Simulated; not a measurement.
# ZnSe: single-point calculation

The run: single-point calculation of ZnSe (slab, 4 atoms in the cell). Method and program: DFT, PBE, dispersion d3bj, plane waves, PAW, PAW set soft_1.

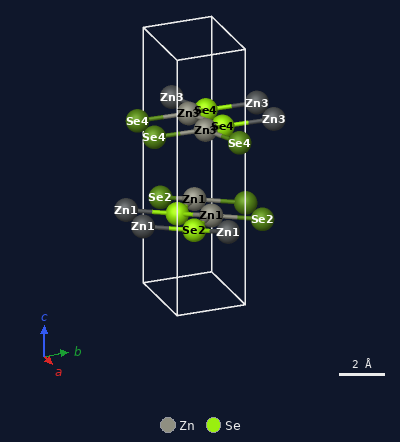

Fig. 1: The input geometry (ball-and-stick view of the 2 × 1 repeat of the cell, with the vacuum cut short, seen slightly off an axis; neighbours outside the cell are drawn fainter; atoms are numbered from 1 in the order of the input). An atom can appear more than once, as a periodic image. Near neighbours in the periodic cell (some may lie outside the picture): Zn has 3 Se at 2.36 Å; Se has 3 Zn at 2.36 Å.

Input file:
```yaml
crystal:
  lattice:
    - [4.0653986878, 0.0, 0.0]
    - [-2.0326993439, 3.5207385402, 0.0]
    - [0.0, 0.0, 18.0124955891]
  atoms:
    - { symbol: Zn, position: [0.3333333333, 0.6666666667, 0.2640526834] }
    - { symbol: Se, position: [0.6666666667, 0.3333333333, 0.2498265705] }
    - { symbol: Zn, position: [0.8888888889, 0.4444444444, 0.511450262] }
    - { symbol: Se, position: [0.5555555556, 0.7777777778, 0.4972241492] }
basis:
  ecutwfc: 420
kpoints:
  mp_grid: { grid: [9, 9, 1] }
hamiltonian:
  xc: pbe
  pseudopotentials: { kind: paw, paw: { folder: soft_1 } }
  dispersion: d3bj
scf:
  occupations: { method: fermi_dirac, width: 0.3 }
  n_extra_bands: 0
  max_iter: 75
output:
  forces: true
  eigenvalues: true
efield:
  axis: 3
  dipole_correction: true
  ramp_width: 0.04
```

Machine: 1 thread of Arm Neoverse V1, 24 GiB of memory available, shared host.

Launch command:
```bash
dft run input.yaml --threads 1 --pin off --max-ram 3072MiB --backend cpu --events-out ev --progress --plain --runs-dir out
```

The program's output:
```
Error: inconsistent input (scf.n_extra_bands, scf.occupations.method): n_bands = 28 leaves no empty band above the 28 bands per channel that the deck's 56 electrons occupy, and the occupations search for the Fermi level (a smearing at a finite width, or tetrahedra): a level found among occupied bands alone can fill a metal as an insulator; raise scf.n_extra_bands until at least 29 bands are solved (omitted, it auto-derives to 40) (see scf.n_extra_bands in the input reference)
```

What the run reported:

```csv
quantity,value
outcome,refused by the program
```

This input holds a deliberate fault: too few bands (`scf.n_extra_bands` and `scf.occupations`). Smearing needs empty bands above the Fermi level. The program refused the input: “inconsistent input (scf.n_extra_bands, scf.occupations.method): n_bands = 28 leaves no empty band above the 28 bands per channel that the deck's 56 electrons occupy, and the occupations search for the Fermi level (a smearing at a finite width, or tetrahedra): a level found among occupied bands alone can fill a metal as an insulator …”

Cost: the run behind this (4 atoms in its input) lasted 0.07 s of wall time on one thread of Arm Neoverse V1. The machine was shared, so the time is rough. The program was a development build.
